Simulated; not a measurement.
# What other settings do to the phonons of Li3LaIn2 (built on the sites of a database entry of Li3LaBi2)

Aim: a phonon run on Li3LaIn2 (built on the sites of a database entry of Li3LaBi2) at the usual settings, then tests of other inputs against it.

Calculated with an electronic-structure code; DFT PBEsol, scalar-relativistic, plane waves, PAW.

The structure was built from a prototype and need not be the compound's stable phase.

### Step 1. Set-up

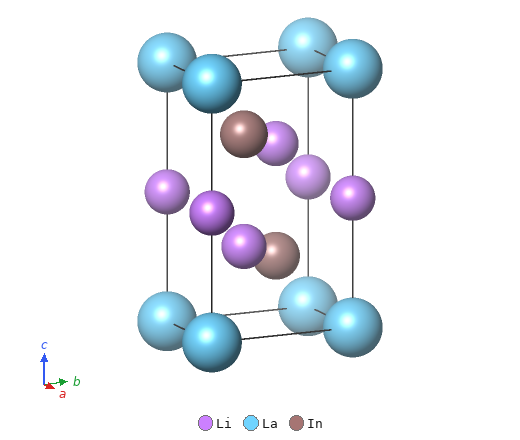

The cell as given, slightly off an axis (lithium purple, lanthanum blue, indium brown). Some periodic images of atoms are drawn too.

### Step 2. Linear response at the zone centre

The cell comes from relaxations at this level that are not shown. The zone centre comes first: it holds the modes that light can see, as far as symmetry allows. No field response is asked, since the mesh shows no gap.

File input.yaml:

```yaml
crystal:
  lattice:
    - [4.9034678609, 0.0, 0.0]
    - [-2.4517339304, 4.2465277342, 0.0]
    - [0.0, 0.0, 6.5931829754]
  atoms:
    - { symbol: Li, position: [0.3333333333, 0.6666666667, 0.675319603] }
    - { symbol: Li, position: [0.6666666667, 0.3333333333, 0.324680397] }
    - { symbol: Li, position: [0.0, 0.0, 0.5] }
    - { symbol: La, position: [0.0, 0.0, 0.0] }
    - { symbol: In, position: [0.3333333333, 0.6666666667, 0.2421021491] }
    - { symbol: In, position: [0.6666666667, 0.3333333333, 0.7578978509] }
kpoints:
  mp_grid: { grid: [9, 9, 6] }
hamiltonian:
  xc: pbesol
scf:
  occupations: { method: methfessel_paxton, width: 0.2 }
output:
  eigenvalues: true
phonons:
  method: dfpt
```

Started as:

```bash
> dft run input.yaml --threads 8 --pin off --max-ram 14336MiB --backend cpu --events-out ev --progress --plain --runs-dir out
```

Numbers of over 12 decimals in the logs are rounded to 6 here.

What it wrote:

```text
Engine: dft, aarch64-unknown-linux-gnu
Pseudopotentials: kind: paw
Pseudopotential: Li, paw, valence charge 3, recommended cutoff 420 eV (normal), Li.paw
Pseudopotential: La, paw, valence charge 11, recommended cutoff 420 eV (normal), La.paw
Pseudopotential: In, paw, valence charge 13, recommended cutoff 420 eV (normal), In.paw
Functional definition: PBEsol
  exchange = pbesol_x
  correlation = pbesol_c
Crystal: 6 atoms, lattice volume = 137.288 Å³
Basis set: ecut = 420 eV, 2669 PW (Γ), exchange–correlation on 72×72×90 points (8 copies of the dense FFT grid, shifted against one another)
Bands: 29, of which v1, the nominal top of the filled ones, is band 23 counted from 1 (22 counted from 0)
Symmetry: 12 space group operations
k-points: 140 of 486 (irreducible under 2 space group operations, time reversal used)
Non-local potential: Li, projectors of the file, l = 0: 3, l = 1: 2, l = 2: 1
Non-local potential: La, projectors of the file, l = 0: 3, l = 1: 2, l = 2: 2, l = 3: 3
Non-local potential: In, projectors of the file, l = 0: 2, l = 1: 2, l = 2: 2, l = 3: 2
PAW form: soft (Blöchl's): semilocal exchange-correlation on the pseudo side does not see the compensation charge
PAW frozen core: La, regenerated for the run's functional, and the local potential with it (the file was generated under x = pbe(κ = 0.804, μ = 0.219515), c = pbe(β = 0.066725))
PAW frozen core: In, regenerated for the run's functional, and the local potential with it (the file was generated under x = pbe(κ = 0.804, μ = 0.219515), c = pbe(β = 0.066725))
PAW one-centre angular grid: Li, 110 points (default); XC on 64 Gauss nodes
PAW one-centre angular grid: La, 590 points (default); XC on 64 Gauss nodes
PAW one-centre angular grid: In, 590 points (default); XC on 64 Gauss nodes
Initial density: superposition of atomic densities (neutral atoms: chi_scale 0, normalization atom), corrected by the library's trained network
Initial wavefunctions: pseudopotential atomic-orbital guess
Functional: x = pbesol(κ = 0.804, μ = 0.123457), c = pbesol(β = 0.046)
SCF iter   1: F=—  HF=-17822.759858 eV  |F-HF|=—  |Δ(HF+E_count)|=         —  Δρ=3.10e-3  dr2=1.70e-2  ethr=1.77e-3  ⟨swp⟩=5.8  Hψ=17113  notcnv=0
preconditioner: auto → Kerker (q_TF=auto, 2.274 Å⁻¹)  [metal: Δε(μ)=0.005 eV  Ē_g=12.071 eV  σ=0.200 eV  W_gap=0.02  n_scr=22 (ndim 8)  ℏωp=19.5 eV  f_vac=0.000  D(μ)=3.36/eV (n_scr^D=22)]
SCF iter   2: F=—  HF=-17822.755421 eV  |F-HF|=—  |Δ(HF+E_count)|=   4.44e-3  S|Δr|=    0.00e0  Δρ=1.69e-3  dr2=5.96e-3  ethr=3.70e-5  ⟨swp⟩=2.5  Hψ=8380  notcnv=0
SCF iter   3: F=—  HF=-17822.753778 eV  |F-HF|=—  |Δ(HF+E_count)|=   1.64e-3  S|Δr|=    0.00e0  Δρ=4.70e-4  dr2=7.50e-4  ethr=1.30e-5  ⟨swp⟩=2.5  Hψ=7287  notcnv=0
SCF iter   4: F=—  HF=-17822.753623 eV  |F-HF|=—  |Δ(HF+E_count)|=   1.55e-4  S|Δr|=    0.00e0  Δρ=9.63e-5  dr2=2.85e-5  ethr=1.63e-6  ⟨swp⟩=2.0  Hψ=4576  notcnv=0
SCF iter   5: F=—  HF=-17822.753616 eV  |F-HF|=—  |Δ(HF+E_count)|=   7.32e-6  S|Δr|=    0.00e0  Δρ=3.15e-5  dr2=2.87e-6  ethr=6.20e-8  ⟨swp⟩=2.0  Hψ=4839  notcnv=0
SCF iter   6: F=—  HF=-17822.753617 eV  |F-HF|=—  |Δ(HF+E_count)|=   1.24e-6  S|Δr|=    0.00e0  Δρ=8.23e-6  dr2=1.70e-7  ethr=6.25e-9  ⟨swp⟩=2.0  Hψ=4764  notcnv=0
SCF iter   7: F=—  HF=-17822.753617 eV  |F-HF|=—  |Δ(HF+E_count)|=   5.39e-8  S|Δr|=    0.00e0  Δρ=2.80e-6  dr2=1.28e-8  ethr=3.70e-10  ⟨swp⟩=2.0  Hψ=6454  notcnv=0
SCF iter   8: F=—  HF=-17822.753617 eV  |F-HF|=—  |Δ(HF+E_count)|=   2.72e-9  S|Δr|=    0.00e0  Δρ=7.71e-7  dr2=9.32e-10  ethr=2.78e-11  ⟨swp⟩=2.1  Hψ=6927  notcnv=0
SCF iter   9: F=—  HF=-17822.753617 eV  |F-HF|=—  |Δ(HF+E_count)|=  7.28e-11  S|Δr|=    0.00e0  Δρ=1.57e-7  dr2=4.91e-11  ethr=2.03e-12  ⟨swp⟩=2.4  Hψ=7135  notcnv=0
SCF iter  10: F=-17822.753617 eV  HF=-17822.753617 eV  |F-HF|=0.00e0  |Δ(HF+E_count)|=  3.64e-12  S|Δr|=    0.00e0  Δρ=3.33e-8  dr2=2.90e-12  ethr=1.00e-12  ⟨swp⟩=8.9  Hψ=21665  notcnv=0
SCF 1 converged in 10 iterations: F = -17822.753617 eV  dr2 = 2.90e-12
  greatest PAW one-centre occupation: 1.000 electrons in one spin orbital (limit 2), on the Li atom at site 1 (counted from 0), in its partial waves of l = 0
DFPT response loops at Γ: preconditioner auto → Kerker (q_TF=auto, 2.274 Å⁻¹) (partly filled bands, converged f_vac=0.000); β = 1.00, the filter's whole step (`scf.mixing.beta` (0.50) is not read by the response loops under this deck's `scf.mixing.preconditioner`; to damp them name `kerker` or `kerker_dos`, under which they read `scf.mixing.beta`, and type it under 1.00, their step now; both keys bind the ground state too); Broyden in place of MSR1
SCF converged after 10 iterations
Stability not checked: this state was not tested for a lower state beside it, because cold or Methfessel-Paxton smearing, or corrected tetrahedra, fill the levels in a way that the test cannot read (fill_not_monotonic; see scf.lower_state_search)
Free energy (F): -17822.753617 eV
Harris-Foulkes:  -17822.753617 eV  (|F-HF|=0.00e0)
Internal energy: -17822.756100 eV  (E = F + TS)
E sigma→0 (E₀):  -17822.754238 eV
Entropy (-TS):   0.002483 eV (0.414 meV/atom)
Fermi energy:    7.068614 eV
--- Per-component energies (eV) ---
  E_band       = -418.839921
  E_kinetic    = 743.422487
  E_local      = -3321.238286  (includes V_loc(G=0)·N_el)
  E_nonlocal   = 729.786232
  E_hartree    = 1257.968705
  E_xc         = -598.127781
  E_vxc        = -389.297685  (∫ρ·V_xc dr)
  E_paw        = -13550.003590  (= ΣΔE_a)
  E_vpaw       = -697.450192  (= ΣTr[D̂ρ^β])
  E_aug_tail   = 0.000078  (compensation charges beyond the density's cutoff)
  E_ewald      = -3085.205260
  E_core_change = 0.641314  (= ΣΔE_core)
  E_smearing   = 0.002483  (= −TS)
  E_closure    = -0.000000  (closes the sum)
  Σ components = -17822.753617   (vs F -17822.753617, Δ=0.00e0)
--- Band table (eV; the first three rows and the last of 140) ---
  k-point 0: bands = [... 19 lower, 4.6324, 6.4695, 6.4695, 8.4505, 8.4505, 8.4629, 8.7199, 8.7199, ... 2 higher]
  k-point 1: bands = [... 19 lower, 5.1087, 6.5195, 6.5195, 8.3038, 8.3038, 8.3320, 8.6115, 8.6115, ... 2 higher]
  k-point 2: bands = [... 19 lower, 5.9891, 6.6337, 6.6337, 7.8835, 8.1119, 8.1119, 8.3983, 8.3983, ... 2 higher]
  k-point 139: bands = [... 19 lower, 5.2456, 5.3800, 6.1901, 6.6712, 7.5864, 8.1911, 8.8383, 8.8740, ... 2 higher]
--- Phonons (Γ-DFPT): 8 representative perturbations + reference, on 140 of 486 k-points (Σ response iterations 27) ---
  k mesh reduced under 2 symmetry operations, with k and −k counted as one. Each operation leaves every solved perturbation unchanged. A smaller set is not used because it would not reduce the number of displacements times k-points to solve
  ASR residual: 4.530e-5 → 0.000e0 eV/Å²; symmetrization residual: 1.661e-6 eV/Å²
  ASR residual per site (eV/Å²): 4.53e-5 4.53e-5 2.45e-5 1.59e-5 1.01e-5 1.01e-5
  Γ frequencies (cm⁻¹): 0.00 0.00 0.00 61.52 73.63 73.63 105.40 127.72 127.72 197.55 197.55 240.47 242.62 304.33 304.33 305.34 307.85 307.85
  non-analytic LO–TO correction: not included (Born effective charges unavailable; polar crystals: no LO–TO splitting at Γ)
```

Elapsed: 74 s, on 8 threads of Arm Neoverse V2, shared host; peak memory 2.5 GiB; 9 min of CPU time.

The column dr2 measures how far the density is from self-consistency, as an energy; F and HF (Harris–Foulkes) agree once it is small.

Numbers from this step:

* volume per atom: 22.88 Å³
* gap on the k-mesh: 0 eV
* sum-rule residual before enforcement: 4.53e-5 eV/Å²
* point group: -3m
* highest optical mode at the zone centre (no LO-TO term): 307.9 cm⁻¹
* lowest optical zone-centre mode: 61.52 cm⁻¹

Patterns of degenerate modes are one choice out of their space. Modes at Γ, with each element's share of the kinetic energy:

| mode | frequency (cm⁻¹) | symmetry | Li % | La % | In % |
| --- | --- | --- | --- | --- | --- |
| 1 | 0.0 | acoustic | 5 | 36 | 59 |
| 2 | 0.0 | acoustic | 5 | 36 | 59 |
| 3 | 0.0 | acoustic | 5 | 36 | 59 |
| 4 | 61.5 | A1g | 2 | 0 | 98 |
| 5 | 73.6 | Eg | 3 | 0 | 97 |
| 6 | 73.6 | Eg | 3 | 0 | 97 |
| 7 | 105.4 | A2u | 2 | 61 | 38 |
| 8 | 127.7 | Eu | 0 | 63 | 36 |
| 9 | 127.7 | Eu | 0 | 63 | 36 |
| 10 | 197.6 | Eu | 96 | 1 | 2 |
| 11 | 197.6 | Eu | 96 | 1 | 2 |
| 12 | 240.5 | A1g | 98 | 0 | 2 |
| 13 | 242.6 | A2u | 95 | 1 | 3 |
| 14 | 304.3 | Eg | 97 | 0 | 3 |
| 15 | 304.3 | Eg | 97 | 0 | 3 |
| 16 | 305.3 | A2u | 98 | 2 | 0 |
| 17 | 307.9 | Eu | 98 | 0 | 2 |
| 18 | 307.9 | Eu | 98 | 0 | 2 |

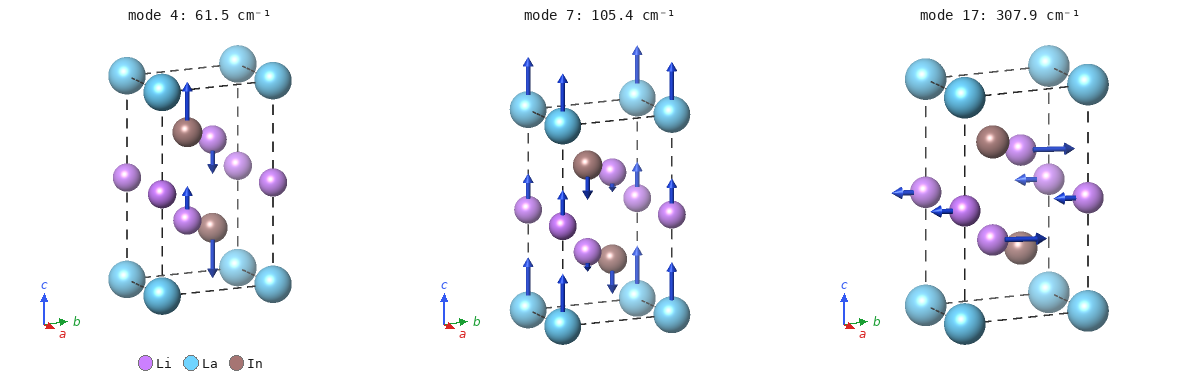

Displacement patterns of modes 4, 7 and 17 at Γ; arrows are exaggerated. Some periodic images of atoms are drawn too.

Before it was imposed, the acoustic sum rule was missed by 4.5e-5 eV/Å². Small misses are needed for a sound result but don't prove that mesh and cutoff are converged. The lowest optical mode is real, 61.5 cm⁻¹.

### Step 3. Phonons on a q mesh

Stability and thermal properties need the whole zone. Linear response on a 3×3×2 q mesh gives force constants as far as a supercell of that size would.

Changes to input.yaml since step 2:

```diff
@@ -22 +22,9 @@
   method: dfpt
+  qmesh: [3, 3, 2]
+  temperatures: { t_max: 1000, t_step: 50 }
+  qpath:
+    path:
+      - [[0.0, 0.0, 0.0], [0.5, 0.0, 0.0], [0.33333333, 0.33333333, 0.0], [0.0, 0.0, 0.0], [0.0, 0.0, 0.5], [0.5, 0.0, 0.5], [0.33333333, 0.33333333, 0.5], [0.0, 0.0, 0.5]]
+      - [[0.5, 0.0, 0.5], [0.5, 0.0, 0.0]]
+      - [[0.33333333, 0.33333333, 0.5], [0.33333333, 0.33333333, 0.0]]
+    npoints: 10
```

What it wrote:

```text
Warning: phonons: the dynamical matrix that this run interpolates holds no multipole term above the dipole-dipole one, and a site of this crystal is no centre of inversion, so its interpolated transverse optical and acoustic branches and sound speeds can stay off near Gamma, and the density of states and the thermodynamics with them. What a run solves at a wave vector of phonons.qpoints, Gamma apart, where the deck admits one, is free of this, and under fd what a larger phonons.supercell samples
[...]
Crystal: 6 atoms, lattice volume = 137.288 Å³
Basis set: ecut = 420 eV, 2669 PW (Γ), exchange–correlation on 72×72×90 points (8 copies of the dense FFT grid, shifted against one another)
Bands: 29, of which v1, the nominal top of the filled ones, is band 23 counted from 1 (22 counted from 0)
Symmetry: 12 space group operations
k-points: 62 of 486
[...]
SCF iter   1: F=—  HF=-17822.759834 eV  |F-HF|=—  |Δ(HF+E_count)|=         —  Δρ=3.11e-3  dr2=1.71e-2  ethr=1.77e-3  ⟨swp⟩=5.8  Hψ=7685  notcnv=0
[...]
SCF iter  10: F=-17822.753617 eV  HF=-17822.753617 eV  |F-HF|=3.64e-12  |Δ(HF+E_count)|=  3.64e-12  S|Δr|=    0.00e0  Δρ=3.55e-8  dr2=3.19e-12  ethr=1.00e-12  ⟨swp⟩=8.8  Hψ=9480  notcnv=0
SCF 1 converged in 10 iterations: F = -17822.753617 eV  dr2 = 3.19e-12
[...]
iter 1 solved again at ethr=4.89e-7 eV; its pass at ethr=3.10e-3 eV (dr2=2.25e-4 eV) is discarded
SCF iter   1: F=—  HF=-17822.753616 eV  |F-HF|=—  |Δ(HF+E_count)|=         —  Δρ=6.89e-7  dr2=1.51e-9  ethr=4.89e-7  ⟨swp⟩=3.8  Hψ=12516  notcnv=0
eigensolver tolerance schedule: the retry pair's looser diagonalisation over-reported the residual by 148904.21 of it (diagonalisation noise at an unbounded share of the residual, at the tolerance the schedule requests for it); recorded, not acted on — ethr = c·dr2/N_el stays at c = 1.0e-1
[...]
SCF iter   2: F=—  HF=-17822.753617 eV  |F-HF|=—  |Δ(HF+E_count)|=   4.09e-7  S|Δr|=    0.00e0  Δρ=3.47e-7  dr2=2.55e-10  ethr=3.29e-12  ⟨swp⟩=4.0  Hψ=5540  notcnv=0
[...]
SCF iter   6: F=-17822.753617 eV  HF=-17822.753617 eV  |F-HF|=3.64e-12  |Δ(HF+E_count)|=  3.64e-12  S|Δr|=    0.00e0  Δρ=4.24e-8  dr2=6.18e-12  ethr=1.00e-12  ⟨swp⟩=2.0  Hψ=4640  notcnv=0
SCF 2 converged in 6 iterations: F = -17822.753617 eV  dr2 = 6.18e-12
phonons: the bands overlap, so this run is a metal and interpolates without the dipole-dipole term. If the crystal is really an insulator or semiconductor, its LO-TO splitting is missing
NSCF: frozen V_eff on 62 k-points
[...]
DFPT response loops at q = (0, 0, 0) (fractional): preconditioner auto → Kerker (q_TF=auto, 2.274 Å⁻¹) (partly filled bands, converged f_vac=0.000); β = 1.00, the filter's whole step (`scf.mixing.beta` (0.50) is not read by the response loops under this deck's `scf.mixing.preconditioner`; to damp them name `kerker` or `kerker_dos`, under which they read `scf.mixing.beta`, and type it under 1.00, their step now; both keys bind the ground state too); Broyden in place of MSR1
[...]
SCF converged after 10 iterations
[...]
Free energy (F): -17822.753617 eV
[...]
Internal energy: -17822.756100 eV  (E = F + TS)
E sigma→0 (E₀):  -17822.754238 eV
Entropy (-TS):   0.002483 eV (0.414 meV/atom)
Fermi energy:    7.068614 eV
[...]
--- Band table (eV; the first three rows and the last of 62) ---
  k-point 0: bands = [... 19 lower, 4.6324, 6.4695, 6.4695, 8.4505, 8.4505, 8.4629, 8.7199, 8.7199, ... 2 higher]
  k-point 1: bands = [... 19 lower, 5.1087, 6.5195, 6.5195, 8.3038, 8.3038, 8.3320, 8.6115, 8.6115, ... 2 higher]
  k-point 2: bands = [... 19 lower, 5.9891, 6.6337, 6.6337, 7.8835, 8.1119, 8.1119, 8.3983, 8.3983, ... 2 higher]
  k-point 61: bands = [... 19 lower, 5.3892, 5.3892, 5.7948, 5.9193, 8.0588, 8.0588, 8.6181, 8.9369, ... 2 higher]
--- Phonons (Γ-DFPT): 8 representative perturbations + reference (Σ response iterations 27) ---
  ASR residual: 4.565e-5 → 0.000e0 eV/Å²; symmetrization residual: 1.270e-6 eV/Å²
  ASR residual per site (eV/Å²): 4.57e-5 4.57e-5 2.45e-5 1.36e-5 9.25e-6 9.25e-6
[...]
--- Phonons (arbitrary-q DFPT): 6 irreducible q on the 3×3×2 mesh ---
  q = [0.0000, 0.0000, 0.0000] (star 1, of the zone-centre solve; hermiticity 4.60e-7, symmetrization 9.06e-11): -0.00 0.00 0.00 61.52 73.63 73.63 105.40 127.72 127.72 197.55 197.55 240.47 242.62 304.33 304.33 305.34 307.85 307.85
  q = [0.0000, 0.0000, -0.5000] (star 1, 8 solved perturbations in 808 linear systems a pass and spin channel, the states on 140 of 486 k-point pairs; hermiticity 6.63e-7, symmetrization 2.53e-9): 22.45 22.45 40.33 57.17 73.45 73.45 96.69 127.03 127.03 200.06 200.06 226.38 236.19 300.99 303.35 303.35 315.32 315.32
  q = [0.0000, 0.3333, 0.0000] (star 6, 12 solved perturbations on 270 of 486 k-point pairs; hermiticity 4.51e-7, symmetrization 1.09e-10): 18.36 39.52 43.07 69.49 78.64 84.05 113.02 115.09 124.32 190.92 197.95 244.97 258.35 286.55 302.87 305.88 320.04 320.34
[...]
sum rule: each row above includes the acoustic sum rule's correction from the zone centre's row sums; it moved no ω² by more than (1.34 cm⁻¹)²
  mesh force constants: q→R imaginary residual 0.00e0; ASR residual 4.565e-5 → 0.000e0 eV/Å²; symmetrization residual 5.329e-15 eV/Å²
  interpolated dispersion: 93 rows × 18 modes
  density of states and harmonic sums: on the 15×15×10 q-mesh, interpolated from the force constants of a 3×3×2 supercell (no non-analytic term)
  largest difference from the sums on the solved wave vectors: F 1.15e-1 eV, S 1.41e-4 and C_V 2.69e-5 eV/K
  zero-point energy: 0.190665 eV/cell   skipped modes (ω ≤ 0): 98, of them read as no rigid motion or as one in doubt: 95 (4.107e-1 modes/cell left out, lowest -35.73 cm⁻¹)   left out of the sums: 2.29e-2 of the cell's modes: C_V's classical limit lies that fraction below 3 k_B per atom; for a crystal, a wire or a layer, F and S can be off by more, and a phonons.interpolated_qmesh denser along its periods is the remedy for the sampling
```

Wall time 11 min (8 threads); peak memory 3.3 GiB.

This step gave:

```
sum-rule residual before enforcement                    : 4.57e-5 eV/Å²
lowest frequency on the path                            : -36.16 cm⁻¹
highest frequency on the path or at a solved wavevector : 332.8 cm⁻¹
lowest mode on the q mesh (acoustic modes at Γ apart)   : -25.06 cm⁻¹
```

Frequencies (cm⁻¹) solved at each irreducible wavevector; negative means imaginary. Frequencies by wavevector, by row:

| q in reciprocal lattice units | star | mode 1 | mode 2 | mode 3 | mode 4 | mode 16 | mode 17 | mode 18 |
| --- | --- | --- | --- | --- | --- | --- | --- | --- |
| 0 0 0 | 1 | 0 | 0 | 0 | 61.5 | 305.3 | 307.9 | 307.9 |
| 0 0 -0.5 | 1 | 22.4 | 22.4 | 40.3 | 57.2 | 303.4 | 315.3 | 315.3 |
| 0 0.3333 0 | 6 | 18.4 | 39.5 | 43.1 | 69.5 | 305.9 | 320 | 320.3 |
| 0 0.3333 -0.5 | 6 | -25.1 | 35.1 | 39.7 | 63 | 308.9 | 315.5 | 317.1 |
| 0.3333 0.3333 0 | 2 | 33.3 | 33.3 | 58.6 | 78.1 | 300.4 | 301.2 | 332.8 |
| 0.3333 0.3333 -0.5 | 2 | -21.4 | -21.4 | 56.7 | 75.5 | 303 | 305 | 325.2 |

Symmetry leaves 6 wavevectors to solve. The lowest mode among them, the acoustic zeros apart, lies at q = (0, 0.333, -0.5) and is imaginary, 25.1i cm⁻¹, so the energy falls along it. Between them the interpolated path dips to 36i cm⁻¹.

[end of part 1 of 2]

[Logs are printed without paths, hosts, clocks, repeated set-up lines and the standing remarks that a program may print on its own settings, such as how far it seeks lower states.]

[Hosts, paths, dates, database ids (printed as entryN), source tags and the programs' standing remarks are cut or masked in the printed files.]
